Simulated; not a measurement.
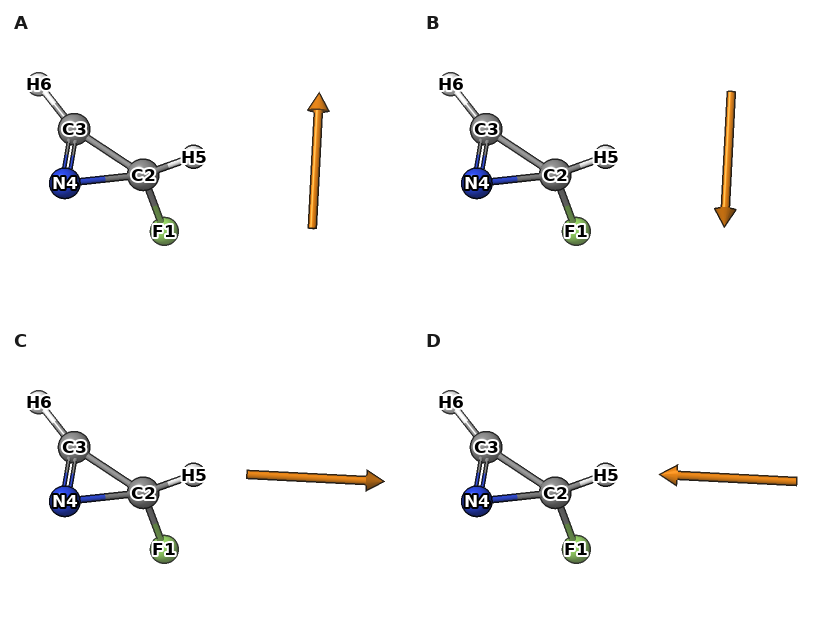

The same molecule four times, each with an arrow. The computed structure is the end point of a PBE-D4/def2-SVP optimisation. No frequency run is at hand to confirm it as a minimum. Method: RKS PBE-D4/def2-SVP.

Which arrow points along the dipole moment, from the negative to the positive end?

Answer. A. The dipole moment is 2.33 D; it points from the side of F1 to the side of H6 (the outermost atoms at the two ends).

Time and hardware: the run behind this (6 atoms in its input) took 6.5 s of wall time on 2 threads of Arm Neoverse V1. The host was shared, so the time is rough. The program was a development build.
